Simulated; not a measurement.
## Phonons of Re-W-Re stack of (111) layers

Question: is the lattice of Re-W-Re stack of (111) layers stable, and if so, what are its coupling constant and resistivity?

Main program and level: unnamed code; DFT PBE, scalar-relativistic, plane waves, PAW.

### Step 1. Set-up

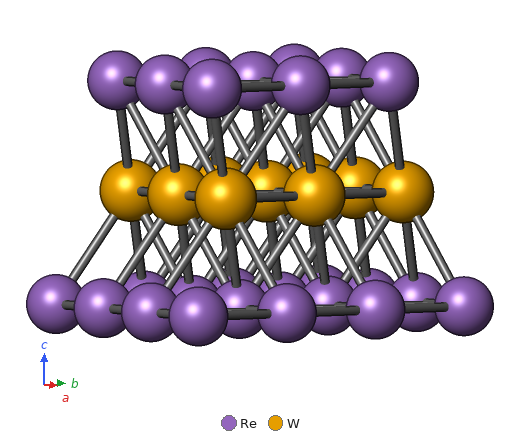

The starting structure, seen from the side, with the c axis up (rhenium purple, tungsten orange). 3×3×1 cells are drawn. Some periodic images of atoms are drawn too.

The cell holds 3 atoms: 2 Re and 1 W. Its edges and angles: a = 2.815 Å, b = 2.815 Å, c = 15.597 Å, α = 90.0°, β = 90.0°, γ = 120.0°. Vacuum lies along c.

### Step 2. Rough relaxation

Large forces or a large pressure at the start call for a first relaxation with loose thresholds.

Contents of input.yaml:

```yaml
crystal:
  lattice:
    - [2.81524, 0.0, 0.0]
    - [-1.40762, 2.43807, 0.0]
    - [0.0, 0.0, 15.59727]
  atoms:
    - { symbol: Re, position: [0.0, 0.0, 0.35262587] }
    - { symbol: W, position: [0.33333333, 0.66666667, 0.5] }
    - { symbol: Re, position: [0.66666667, 0.33333333, 0.64737413] }
  periodic: [true, true, false]
kpoints:
  mp_grid: { grid: [9, 9, 1] }
hamiltonian:
  xc: pbe
scf:
  occupations: { method: gaussian, width: 0.1 }
output:
  forces: true
  stress: true
  eigenvalues: true
relax:
  adjacent_minimum: "off"
  f_tol: 0.05
  max_steps: 80
  cell: { stress_2d_tol: 0.02 }
```

Started as:

```bash
> dft run input.yaml --threads 4 --pin off --max-ram 16384MiB --backend cpu --events-out ev --progress --plain --runs-dir out
```

Numbers of over 12 decimals in the logs are rounded to 6 here.

The log of the run:

```text
Warning: crystal.periodic: the lattice vector that does not repeat stood 0.000° off the slab's normal, 15.597 Å along it as the deck builds it. The run solves the slab on a vector along the normal, 32.995 Å long, with every atom where it was (on the deck's vector they left 11.00 Å outside them, and the widest stretch free of ions among them is 2.30 Å). A fractional position that the run reports is one of the run's ce [...]
The last accepted step is kept in <dir> (removed where the run ends without a failure and the disk answers)
crystal.periodic: the lattice vector that does not repeat stood 0.000° off the slab's normal, 15.597 Å along it as the deck builds it. The run solves the slab on a vector along the normal, 32.995 Å long, with every atom where it was (on the deck's vector they left 11.00 Å outside them, and the widest stretch free of ions among them is 2.30 Å). A fractional position that the run reports is one of the run's cell, which [...]
Engine: dft, aarch64-unknown-linux-gnu
Pseudopotentials: kind: paw
Pseudopotential: Re, paw, valence charge 15, recommended cutoff 420 eV (normal), Re.paw
Pseudopotential: W, paw, valence charge 14, recommended cutoff 420 eV (normal), W.paw
Functional definition: PBE
  parameter kappa = 0.804
  parameter beta = 0.066725
  exchange = pbe_x(kappa = kappa, mu = beta*pi^2/3)
  correlation = pbe_c(beta = beta)
Crystal: 3 atoms, lattice volume = 226.466 Å³
Basis set: ecut = 420 eV, 4467 PW (Γ), exchange–correlation on 40×40×450 points (8 copies of the dense FFT grid, shifted against one another)
Bands: 27, of which v1, the nominal top of the filled ones, is band 22 counted from 1 (21 counted from 0)
Symmetry: 12 space group operations
Space group: P-3m1 (ITA 164), of the structure as read, at distance tolerance 6.1e-5 Å
k-points: 12 of 81
Non-local potential: Re, projectors of the file, l = 0: 3, l = 1: 2, l = 2: 2, l = 3: 1
Non-local potential: W, projectors of the file, l = 0: 3, l = 1: 2, l = 2: 2, l = 3: 1
PAW form: soft (Blöchl's): semilocal exchange-correlation on the pseudo side does not see the compensation charge
PAW one-centre angular grid: Re, 590 points (default); XC on 64 Gauss nodes
PAW one-centre angular grid: W, 590 points (default); XC on 64 Gauss nodes
Initial density: superposition of atomic densities (neutral atoms: chi_scale 0, normalization atom), corrected by the library's trained network
Initial wavefunctions: pseudopotential atomic-orbital guess
Functional: x = pbe(κ = 0.804, μ = 0.219515), c = pbe(β = 0.066725)
SCF iter   1: F=—  HF=-32118.003956 eV  |F-HF|=—  |Δ(HF+E_count)|=         —  Δρ=5.02e-3  dr2=2.06e-1  ethr=1.77e-3  ⟨swp⟩=11.9  Hψ=2297  notcnv=0
preconditioner: auto → LDOS  [insulator: Δε(μ)=0.154 eV  Ē_g=4.456 eV  σ=0.100 eV  W_gap=0.69  n_scr=20 (ndim 8)  ℏωp=11.0 eV  f_vac=0.730  D(μ)=1.93/eV (n_scr^D=12)  ε∞_Penn≈7.1  β→1.0]
SCF iter   2: F=—  HF=-32118.004494 eV  |F-HF|=—  |Δ(HF+E_count)|=   5.38e-4  Δρ=3.49e-3  dr2=1.51e-1  ethr=4.68e-4  ⟨swp⟩=3.4  Hψ=788  notcnv=0  defer=5
SCF iter   3: F=—  HF=-32117.994834 eV  |F-HF|=—  |Δ(HF+E_count)|=   9.66e-3  Δρ=4.38e-4  dr2=1.28e-3  ethr=3.44e-4  ⟨swp⟩=2.9  Hψ=468  notcnv=0  defer=5
SCF iter   4: F=—  HF=-32117.994921 eV  |F-HF|=—  |Δ(HF+E_count)|=   8.74e-5  Δρ=1.24e-4  dr2=2.52e-5  ethr=2.91e-6  ⟨swp⟩=4.4  Hψ=819  notcnv=0  defer=5
SCF iter   5: F=—  HF=-32117.994906 eV  |F-HF|=—  |Δ(HF+E_count)|=   1.52e-5  Δρ=3.89e-5  dr2=5.29e-6  ethr=5.73e-8  ⟨swp⟩=4.6  Hψ=918  notcnv=0  defer=3
SCF iter   6: F=—  HF=-32117.994907 eV  |F-HF|=—  |Δ(HF+E_count)|=   9.70e-7  Δρ=9.86e-6  dr2=2.83e-7  ethr=1.20e-8  ⟨swp⟩=3.7  Hψ=652  notcnv=0  defer=3
SCF iter   7: F=-32117.994907 eV  HF=-32117.994907 eV  |F-HF|=1.02e-8  |Δ(HF+E_count)|=   3.14e-7  Δρ=3.44e-6  dr2=4.57e-8  ethr=2.27e-10  ⟨swp⟩=15.8  Hψ=2267  notcnv=0
SCF 1 converged in 7 iterations: F = -32117.994907 eV  dr2 = 4.57e-8
  greatest PAW one-centre occupation: 1.000 electrons in one spin orbital (limit 2), on the Re atom at site 2 (counted from 0), in its partial waves of l = 0
relax step   1: F+E_penalty+E_count = -32117.99490743 eV  Δ(F+E_penalty+E_count) = +0.000e0 eV  max|allowed force component| = 1.149e0 eV/Å  Δτ_max = 0.0000 Å  P = -14.439 N/m  Ω = 226.466 Å³  fix = [c, alpha, beta]  reactions: c -0.000 N/m  (7 SCF iters, dr2 threshold 1.00e-7 eV, accepted)
Crystal: 3 atoms, lattice volume = 213.331 Å³
Basis set: ecut = 420 eV, 4173 PW (Γ), exchange–correlation on 40×40×450 points (8 copies of the dense FFT grid, shifted against one another)
Initial density: handed on by an earlier stage of this run
Initial wavefunctions: those handed on with the density
SCF iter   1: F=—  HF=-32118.196177 eV  |F-HF|=—  |Δ(HF+E_count)|=         —  Δρ=1.70e-2  dr2=3.39e0  ethr=3.10e-3  ⟨swp⟩=12.6  Hψ=2176  notcnv=0
preconditioner: auto → LDOS  [metal: Δε(μ)=0.042 eV  Ē_g=5.284 eV  σ=0.100 eV  W_gap=0.23  n_scr=22 (ndim 8)  ℏωp=11.4 eV  f_vac=0.741  D(μ)=3.09/eV (n_scr^D=16)  β→1.0]
SCF iter   2: F=—  HF=-32118.044060 eV  |F-HF|=—  |Δ(HF+E_count)|=   1.52e-1  Δρ=1.15e-2  dr2=6.36e-1  ethr=3.10e-3  ⟨swp⟩=4.5  Hψ=808  notcnv=0  defer=9
SCF iter   3: F=—  HF=-32117.955920 eV  |F-HF|=—  |Δ(HF+E_count)|=   8.81e-2  Δρ=1.63e-3  dr2=2.79e-2  ethr=1.45e-3  ⟨swp⟩=3.2  Hψ=642  notcnv=0  defer=9
SCF iter   4: F=—  HF=-32117.956039 eV  |F-HF|=—  |Δ(HF+E_count)|=   1.20e-4  Δρ=7.88e-4  dr2=1.49e-3  ethr=6.34e-5  ⟨swp⟩=3.5  Hψ=793  notcnv=0  defer=9
SCF iter   5: F=—  HF=-32117.956130 eV  |F-HF|=—  |Δ(HF+E_count)|=   9.05e-5  Δρ=2.61e-4  dr2=2.83e-4  ethr=3.38e-6  ⟨swp⟩=4.4  Hψ=811  notcnv=0  defer=9
SCF iter   6: F=—  HF=-32117.956064 eV  |F-HF|=—  |Δ(HF+E_count)|=   6.59e-5  Δρ=6.98e-5  dr2=9.34e-6  ethr=6.43e-7  ⟨swp⟩=3.7  Hψ=691  notcnv=0  defer=9
SCF iter   7: F=—  HF=-32117.956068 eV  |F-HF|=—  |Δ(HF+E_count)|=   3.92e-6  Δρ=1.82e-5  dr2=1.53e-6  ethr=2.12e-8  ⟨swp⟩=4.3  Hψ=879  notcnv=0  defer=9
SCF iter   8: F=-32117.956069 eV  HF=-32117.956069 eV  |F-HF|=9.24e-8  |Δ(HF+E_count)|=   9.79e-7  Δρ=3.99e-6  dr2=6.85e-8  ethr=6.82e-10  ⟨swp⟩=22.2  Hψ=2484  notcnv=0
SCF 2 converged in 8 iterations: F = -32117.956069 eV  dr2 = 6.85e-8
relax step   2: F+E_penalty+E_count = -32117.95606903 eV  Δ(F+E_penalty+E_count) = +3.884e-2 eV  max|allowed force component| = 1.985e0 eV/Å  Δτ_max = 0.1941 Å  P = +13.007 N/m  Ω = 213.331 Å³  energy of the carried Pulay correction = +2.064e-3 eV  fix = [c, alpha, beta]  (8 SCF iters, dr2 threshold 3.00e-7 eV, rejected (line search))
Crystal: 3 atoms, lattice volume = 218.022 Å³
Basis set: ecut = 420 eV, 4245 PW (Γ), exchange–correlation on 40×40×450 points (8 copies of the dense FFT grid, shifted against one another)
SCF iter   1: F=—  HF=-32118.340514 eV  |F-HF|=—  |Δ(HF+E_count)|=         —  Δρ=1.22e-2  dr2=1.85e0  ethr=3.10e-3  ⟨swp⟩=11.6  Hψ=1870  notcnv=0
preconditioner: auto → LDOS  [insulator: Δε(μ)=0.106 eV  Ē_g=4.750 eV  σ=0.100 eV  W_gap=0.53  n_scr=20 (ndim 8)  ℏωp=11.2 eV  f_vac=0.729  D(μ)=1.97/eV (n_scr^D=12)  ε∞_Penn≈6.6  β→1.0]
SCF iter   2: F=—  HF=-32118.298934 eV  |F-HF|=—  |Δ(HF+E_count)|=   4.16e-2  Δρ=9.12e-3  dr2=1.23e0  ethr=3.10e-3  ⟨swp⟩=4.3  Hψ=722  notcnv=0  defer=7
SCF iter   3: F=—  HF=-32118.220898 eV  |F-HF|=—  |Δ(HF+E_count)|=   7.80e-2  Δρ=1.31e-3  dr2=9.35e-3  ethr=2.78e-3  ⟨swp⟩=3.6  Hψ=553  notcnv=0  defer=6
SCF iter   4: F=—  HF=-32118.215759 eV  |F-HF|=—  |Δ(HF+E_count)|=   5.14e-3  Δρ=4.88e-4  dr2=9.32e-4  ethr=2.13e-5  ⟨swp⟩=4.9  Hψ=956  notcnv=0  defer=7
SCF iter   5: F=—  HF=-32118.215690 eV  |F-HF|=—  |Δ(HF+E_count)|=   6.86e-5  Δρ=1.68e-4  dr2=2.08e-4  ethr=2.12e-6  ⟨swp⟩=4.1  Hψ=729  notcnv=0  defer=7
SCF iter   6: F=—  HF=-32118.215706 eV  |F-HF|=—  |Δ(HF+E_count)|=   1.61e-5  Δρ=4.07e-5  dr2=3.63e-6  ethr=4.73e-7  ⟨swp⟩=2.9  Hψ=544  notcnv=0  defer=7
SCF iter   7: F=—  HF=-32118.215675 eV  |F-HF|=—  |Δ(HF+E_count)|=   3.08e-5  Δρ=1.01e-5  dr2=2.66e-7  ethr=8.26e-9  ⟨swp⟩=4.4  Hψ=820  notcnv=0  defer=7
SCF iter   8: F=—  HF=-32118.215676 eV  |F-HF|=—  |Δ(HF+E_count)|=   4.24e-7  Δρ=2.05e-6  dr2=8.26e-9  ethr=6.05e-10  ⟨swp⟩=4.4  Hψ=767  notcnv=0  defer=7
SCF iter   9: F=—  HF=-32118.215676 eV  |F-HF|=—  |Δ(HF+E_count)|=   1.98e-8  Δρ=3.99e-7  dr2=8.84e-10  ethr=1.88e-11  ⟨swp⟩=4.2  Hψ=777  notcnv=0  defer=7
SCF iter  10: F=—  HF=-32118.215676 eV  |F-HF|=—  |Δ(HF+E_count)|=   3.27e-9  Δρ=9.73e-8  dr2=1.09e-10  ethr=2.01e-12  ⟨swp⟩=3.5  Hψ=658  notcnv=0  defer=7
SCF iter  11: F=-32118.215676 eV  HF=-32118.215676 eV  |F-HF|=1.35e-10  |Δ(HF+E_count)|=   1.10e-9  Δρ=1.40e-8  dr2=2.72e-13  ethr=1.00e-12  ⟨swp⟩=20.8  Hψ=3064  notcnv=0
SCF 3 converged in 11 iterations: F = -32118.215676 eV  dr2 = 2.72e-13
relax step   3: F+E_penalty+E_count = -32118.21567574 eV  Δ(F+E_penalty+E_count) = -2.208e-1 eV  max|allowed force component| = 2.485e-1 eV/Å  Δτ_max = 0.0596 Å  P = -1.732 N/m  Ω = 218.022 Å³  energy of the carried Pulay correction = +1.313e-3 eV  fix = [c, alpha, beta]  reactions: c -0.000 N/m  (11 SCF iters, accepted)
[...]
relax step   4: F+E_penalty+E_count = -32118.22153065 eV  Δ(F+E_penalty+E_count) = -5.855e-3 eV  max|allowed force component| = 4.096e-2 eV/Å  Δτ_max = 0.0156 Å  P = +0.135 N/m  Ω = 217.262 Å³  energy of the carried Pulay correction = +1.433e-3 eV  fix = [c, alpha, beta]  reactions: c +0.000 N/m  (8 SCF iters, dr2 threshold 3.00e-7 eV, accepted)
[...]
relax step   5: F+E_penalty+E_count = -32118.22171368 eV  Δ(F+E_penalty+E_count) = -1.830e-4 eV  max|allowed force component| = 6.660e-4 eV/Å  Δτ_max = 0.0042 Å  P = +0.088 N/m  Ω = 217.451 Å³  energy of the carried Pulay correction = +1.403e-3 eV  fix = [c, alpha, beta]  reactions: c +0.000 N/m  (6 SCF iters, dr2 threshold 2.15e-8 eV, accepted)
[...]
relax step   6: F+E_penalty+E_count = -32118.22170909 eV  Δ(F+E_penalty+E_count) = +4.588e-6 eV  max|allowed force component| = 7.619e-5 eV/Å  Δτ_max = 0.0002 Å  P = +0.007 N/m  Ω = 217.516 Å³  energy of the carried Pulay correction = +1.393e-3 eV  fix = [c, alpha, beta]  reactions: c +0.000 N/m  (5 SCF iters, dr2 threshold 9.07e-9 eV, accepted)
Initial wavefunctions: pseudopotential atomic-orbital guess (no wavefunctions were taken with the density)
iter 1 solved again at ethr=8.69e-7 eV; its pass at ethr=3.10e-3 eV (dr2=3.82e-4 eV) is discarded
SCF iter   1: F=—  HF=-32118.220297 eV  |F-HF|=—  |Δ(HF+E_count)|=         —  Δρ=7.26e-5  dr2=1.57e-6  ethr=8.69e-7  ⟨swp⟩=6.6  Hψ=3897  notcnv=0
SCF iter   2: F=—  HF=-32118.220272 eV  |F-HF|=—  |Δ(HF+E_count)|=   2.47e-5  Δρ=1.03e-5  dr2=2.18e-7  ethr=3.56e-9  ⟨swp⟩=5.0  Hψ=1015  notcnv=0
SCF iter   3: F=—  HF=-32118.220272 eV  |F-HF|=—  |Δ(HF+E_count)|=   3.13e-8  Δρ=6.63e-6  dr2=4.42e-7  ethr=4.95e-10  ⟨swp⟩=3.4  Hψ=746  notcnv=0
SCF iter   4: F=—  HF=-32118.220272 eV  |F-HF|=—  |Δ(HF+E_count)|=   4.81e-9  Δρ=2.55e-6  dr2=2.88e-8  ethr=4.95e-10  ⟨swp⟩=2.8  Hψ=451  notcnv=0
SCF iter   5: F=—  HF=-32118.220272 eV  |F-HF|=—  |Δ(HF+E_count)|=  7.79e-10  Δρ=5.70e-7  dr2=1.55e-9  ethr=6.54e-11  ⟨swp⟩=3.2  Hψ=614  notcnv=0
SCF iter   6: F=—  HF=-32118.220272 eV  |F-HF|=—  |Δ(HF+E_count)|=  3.64e-12  Δρ=1.12e-7  dr2=5.50e-11  ethr=3.52e-12  ⟨swp⟩=2.8  Hψ=701  notcnv=0
SCF iter   7: F=—  HF=-32118.220272 eV  |F-HF|=—  |Δ(HF+E_count)|=  9.82e-11  Δρ=4.15e-8  dr2=2.96e-12  ethr=1.00e-12  ⟨swp⟩=2.8  Hψ=522  notcnv=0
SCF iter   8: F=-32118.220272 eV  HF=-32118.220272 eV  |F-HF|=9.09e-11  |Δ(HF+E_count)|=  9.09e-11  Δρ=8.77e-9  dr2=1.59e-13  ethr=1.00e-12  ⟨swp⟩=16.7  Hψ=2808  notcnv=0
SCF 7 converged in 8 iterations: F = -32118.220272 eV  dr2 = 1.59e-13
relax step   7: F+E_penalty+E_count = -32118.22027245 eV  Δ(F+E_penalty+E_count) = +1.437e-3 eV  max|allowed force component| = 1.378e-4 eV/Å  Δτ_max = 0.0000 Å  P = +0.008 N/m  Ω = 217.516 Å³  fix = [c, alpha, beta]  reactions: c +0.000 N/m  stress off target by 7.69e-3 N/m on what of the cell is left free  SCF on the basis re-selected at this cell (its energy is not comparable with the rows above)  (8 SCF iters)
basis re-selected at this cell: Δ(F+E_penalty+E_count) = +1.437e-3 eV, ΔP = +0.001 N/m vs the last step (what re-selecting the basis moved, of the pressure what is left beyond the Pulay correction that the steps carried, after the strain that the cell walked since its last selection, with what the two solves' SCF thresholds leave and, on support functions, any second-order correction that the steps lacked; it is no m [...]
SCF converged after 8 iterations
Free energy (F): -32118.220272 eV
Harris-Foulkes:  -32118.220272 eV  (|F-HF|=9.09e-11)
Internal energy: -32118.213832 eV  (E = F + TS)
E sigma→0 (E₀):  -32118.217052 eV
Entropy (-TS):   -0.006440 eV (-2.147 meV/atom)
Fermi energy:    -4.917779 eV
--- Per-component energies (eV) ---
  E_band       = -1464.084109
  E_kinetic    = 1527.714822
  E_local      = -163682.842720  (includes V_loc(G=0)·N_el)
  E_nonlocal   = 101.474867
  E_hartree    = 80922.463072
  E_xc         = -1071.474070
  E_vxc        = -842.437049  (∫ρ·V_xc dr)
  E_paw        = -25881.376934  (= ΣΔE_a)
  E_vpaw       = -412.919920  (= ΣTr[D̂ρ^β])
  E_aug_tail   = -0.000229  (compensation charges beyond the density's cutoff)
  E_ewald      = 75965.827360
  E_smearing   = -0.006440  (= −TS)
  E_closure    = -0.000000  (closes the sum)
  Σ components = -32118.220272   (vs F -32118.220272, Δ=0.00e0)
--- Forces (eV/Å), atoms counted from 1 ---
  atom   1  Re     0.00000000     0.00000000    -0.00013776
  atom   2  W      0.00000000    -0.00000000     0.00000000
  atom   3  Re     0.00000000    -0.00000000     0.00013776
  max |Σ_I F_I| component: 2.31e-18 eV/Å
--- 2D stress c σ (N/m, compression-positive) ---
        0.007686       0.000000       0.000000
        0.000000       0.007686      -0.000000
        0.000000      -0.000000       0.000000
  P = ½ c Tr σ = 0.0077 N/m
--- Band table (eV; the first three rows and the last of 12) ---
  k-point 0: bands = [... 18 lower, -6.1933, -5.8308, -5.8308, -5.7569, -5.7569, -5.4945, -4.2674, -2.9919, ... 1 higher]
  k-point 1: bands = [... 18 lower, -6.0002, -5.9434, -5.8024, -5.7811, -5.4350, -5.3806, -4.7789, -3.4720, ... 1 higher]
  k-point 2: bands = [... 18 lower, -6.6322, -6.5272, -5.6816, -5.1666, -4.7372, -4.5227, -4.1307, -3.6898, ... 1 higher]
  k-point 11: bands = [... 18 lower, -6.4499, -6.4232, -6.4111, -6.4111, -3.6754, -3.6754, -2.1915, -2.1915, ... 1 higher]
--- Relaxed structure (6 steps of the walk, 5 accepted, 1 SCFs on fresh bases) ---
  F+E_penalty+E_count = -32118.22027245 eV   max|allowed force component| = 1.378e-4 eV/Å   (the final SCF, on the basis selected at the relaxed cell)
  cell:  # Å, volume = 217.5157 Å³
    - [2.759046, 0.0, 0]
    - [-1.379523, 2.389404, 0]
    - [0, 0, 32.994536]
  atoms:
    - { symbol: Re, position: [3.626369955660579e-18, 0, 0.169108] }
    - { symbol: W, position: [0.333333, 0.666667, 0.236361] }
    - { symbol: Re, position: [0.666667, 0.333333, 0.303615] }
```

Run time: 9.2 s. Hardware: 4 threads of Arm Neoverse V2, shared host; peak memory 0.56 GiB.

The steps of the relaxation:

| step | energy less that of the first step (eV) | largest force component (eV/Å) | volume (Å³) |
| --- | --- | --- | --- |
| 1 | 0.0000 | 1.1491 | 226.47 |
| 2 | 0.0388 | 1.9850 | 213.33 |
| 3 | -0.2208 | 0.2485 | 218.02 |
| 4 | -0.2266 | 0.0410 | 217.26 |
| 5 | -0.2268 | 0.0007 | 217.45 |
| 6 | -0.2268 | 0.0001 | 217.52 |
| 7* | -0.2254 | 0.0001 | 217.52 |

Relaxation steps marked * repeat the geometry before them on a plane-wave basis chosen anew for their cell, so energy and pressure can jump there. Relaxation step 2 was tried and not accepted.

Forces are held to the 12 operations that the run works with; a distortion that breaks them can't arise in this run.

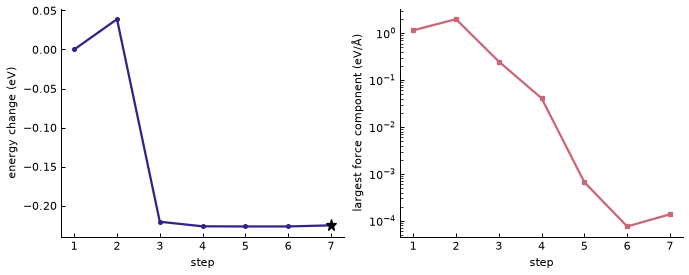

Energy and largest force along the relaxation. Stars mark steps on a basis chosen anew.

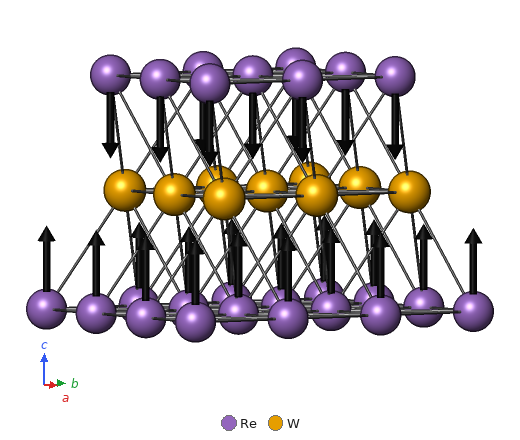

Displacements in the relaxation, exaggerated, measured against the changing cell; the longest in the cell stands for 0.08 Å. 3×3×1 cells are drawn. Some periodic images of atoms are drawn too.

| cell as run | before | after | change |
| --- | --- | --- | --- |
| a (Å) | 2.815 | 2.759 | -2.0 % |
| b (Å) | 2.815 | 2.759 | -2.0 % |

The atoms that moved most (Å, along periodic axes as changes of fractional coordinates times the final cell, across vacuum about the mean position):

```csv
atom,dx,dy,dz,length
Re3,0.000,0.000,-0.080,0.080
Re1,0.000,0.000,0.080,0.080
```

The relaxed structure:

```cif
data_structure
_symmetry_space_group_name_H-M 'P 1'
_symmetry_Int_Tables_number 1
_cell_length_a 2.7590
_cell_length_b 2.7590
_cell_length_c 32.9945
_cell_angle_alpha 90.000
_cell_angle_beta 90.000
_cell_angle_gamma 120.000
_cell_volume 217.52
loop_
_atom_site_label
_atom_site_type_symbol
_atom_site_fract_x
_atom_site_fract_y
_atom_site_fract_z
_atom_site_occupancy
Re1 Re 0.00000 0.00000 0.16911 1
W2 W 0.33333 0.66667 0.23636 1
Re3 Re 0.66667 0.33333 0.30361 1
```

This step gave:

```
metallic on mesh  : yes
gap on the k-mesh : 0 eV
```

The relaxation ends with a largest force component of 1.4e-4 eV/Å.

### Step 3. Relaxation

Lattice constant and positions set the bands and the force constants, so the cell is relaxed first.

input.yaml, the sections that differ from step 2:

```yaml
crystal:
  lattice:
    - [2.7590459813, 0.0, 0.0]
    - [-1.3795229906, 2.38940391, 0.0]
    - [0.0, 0.0, 32.9945363865]
  atoms:
    - { symbol: Re, position: [0.0, 0.0, 0.1691078963] }
    - { symbol: W, position: [0.3333333333, 0.6666666667, 0.2363614057] }
    - { symbol: Re, position: [0.6666666667, 0.3333333333, 0.303614915] }
  periodic: [true, true, false]
kpoints:
  mp_grid: { grid: [12, 12, 1] }
relax:
  adjacent_minimum: "off"
  f_tol: 0.005
  max_steps: 80
  cell: { stress_2d_tol: 0.02 }
# hamiltonian, scf, output: as in step 2
```

The log of the run:

```text
[the first part of the log is left out]
  E_vxc        = -842.484837  (∫ρ·V_xc dr)
  E_paw        = -25881.444059  (= ΣΔE_a)
  E_vpaw       = -412.995017  (= ΣTr[D̂ρ^β])
  E_aug_tail   = -0.000226  (compensation charges beyond the density's cutoff)
  E_ewald      = 76653.566195
  E_smearing   = -0.011998  (= −TS)
  E_closure    = 0.000000  (closes the sum)
  Σ components = -32118.220259   (vs F -32118.220259, Δ=0.00e0)
--- Forces (eV/Å), atoms counted from 1 ---
  atom   1  Re     0.00000000     0.00000000    -0.00017147
[...]
-0.000000       0.000000       0.000000
  P = ½ c Tr σ = 0.0044 N/m
--- Band table (eV; the first three rows and the last of 19) ---
[...]
--- Relaxed structure (5 steps of the walk, 4 accepted, 1 SCFs on fresh bases) ---
[...]
cell:  # Å, volume = 214.4809 Å³
    - [2.739731, -2.8665428887794957e-11, 0]
    - [-1.369866, 2.372677, 0]
    - [0, 0, 32.9945363865]
  atoms:
    - { symbol: Re, position: [-9.750881139956237e-19, 0, 0.168006] }
    - { symbol: W, position: [0.333333, 0.666667, 0.236361] }
    - { symbol: Re, position: [0.666667, 0.333333, 0.304717] }
```

It took 9.9 s on 4 threads; peak memory 0.58 GiB; 37 s of CPU time.

The steps of the relaxation:

```csv
step,energy less that of the first step (eV),largest force component (eV/Å),volume (Å³)
1,0.0000,0.1044,217.52
2,-0.0104,0.0317,214.55
3,-0.0097,0.0902,214.58
4,-0.0105,0.0003,214.43
5,-0.0105,0.0001,214.48
6,-0.0100,0.0002,214.48
```

The log counts 1 steps on a newly chosen plane-wave basis, not all of them marked here; energy and pressure can jump at such steps. Relaxation step 3 was tried and not accepted.

```
cell as run  before  after  change
      a (Å)   2.759  2.740  -0.7 %
      b (Å)   2.759  2.740  -0.7 %
```

The atoms that moved most (Å, along periodic axes as changes of fractional coordinates times the final cell, across vacuum about the mean position):

| atom | dx | dy | dz | length |
| --- | --- | --- | --- | --- |
| Re1 | 0.000 | 0.000 | -0.036 | 0.036 |
| Re3 | 0.000 | 0.000 | 0.036 | 0.036 |

Final coordinates:

```xyz
3
Lattice="2.7397 0.0000 0.0000 -1.3699 2.3727 0.0000 0.0000 0.0000 32.9945" Properties=species:S:1:pos:R:3
Re    0.0000    0.0000    5.5433
W     0.0000    1.5818    7.7986
Re    1.3699    0.7909   10.0540
```

The relaxation ends with a largest force component of 1.7e-4 eV/Å.

(Part 1 of 2 ends here.)

[Logs are printed without paths, hosts, clocks, repeated set-up lines and the standing remarks that a program may print on its own settings, such as how far it seeks lower states.]

[Hosts, paths, dates, database ids (printed as entryN), source tags and the programs' standing remarks are cut or masked in the printed files.]
